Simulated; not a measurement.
# Band structure of 1T-CaBr₂ monolayer in an electric field

1T-CaBr₂ monolayer; a = 4.212 Å in the plane. A PBE calculation by the program (a plane-wave cutoff of 420 eV and 12 × 12 × 1 k-points). The field stands at right angles to the layer. Each panel has its zero at its own valence-band top.

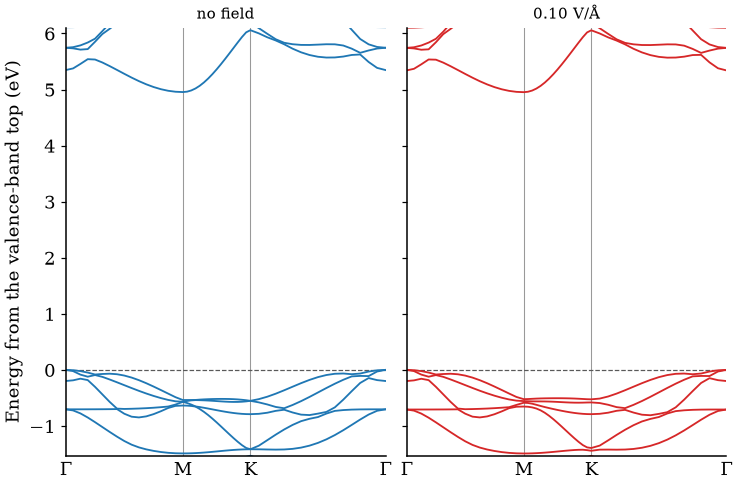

| field | gap on the path (eV) | smallest vertical gap (eV) | valence top | conduction bottom |
| --- | --- | --- | --- | --- |
| no field | 4.96 | 5.33 | Γ | M |
| 0.10 V/Å | 4.95 | 5.33 | Γ | M |

The gap on this path changes by less than 0.01 eV. Gaps from PBE tend to fall short of measured ones, often by a third or more. The run leaves out spin–orbit coupling, which splits some of these bands by up to a few tenths of an eV.

Wall times of the underlying runs (PBE-D3(BJ), CaBr2, 3 atoms, k-mesh 12×12×1, cutoff 420 eV), all on 2 threads of Arm Neoverse V1, shared host:

| run | wall time |
| --- | --- |
| SCF, bands and DOS | 12 s |
| SCF and bands | 12 s |
